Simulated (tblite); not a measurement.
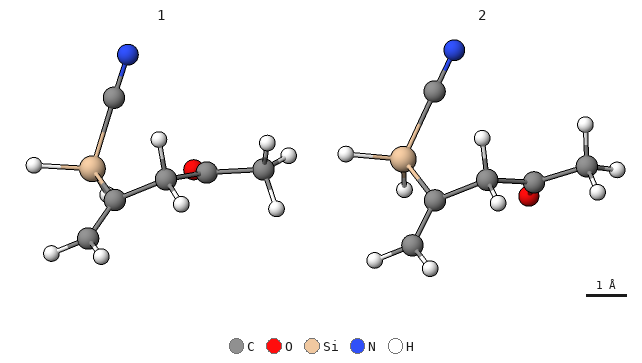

Two geometries of C6H9NOSi, drawn at one scale. One is the start of a relaxation, the other its converged end. Style: ball-and-stick. Shown at a tilt.

These are results of GFN2-xTB geometry optimisation, gas phase in tblite, not measurements. 

### Which geometry has the lower energy?

Structure 1 is the relaxed one. The largest move after the best rigid fit is that of an H atom, 0.79 Å. Largest moves by element: H 0.79 Å, O 0.75 Å, Si 0.39 Å, C 0.29 Å, N 0.28 Å. Near-neighbour distances that change, for instance: O–Si 3.303 → 2.553 Å, C–C 1.544 → 1.507 Å, C–C 1.355 → 1.324 Å, H–Si 1.480 → 1.455 Å. Among the angles between lasting bonds that change: C–Si–H 108.9° → 117.8°, C–Si–H 110.2° → 103.3°, C–Si–C 112.3° → 105.7°. Groups turn about C–C by about 20°. The energy falls by 0.333 eV in 146 geometry steps. The run took 1.2 s on 1 thread of Arm Neoverse V1, on a shared host.
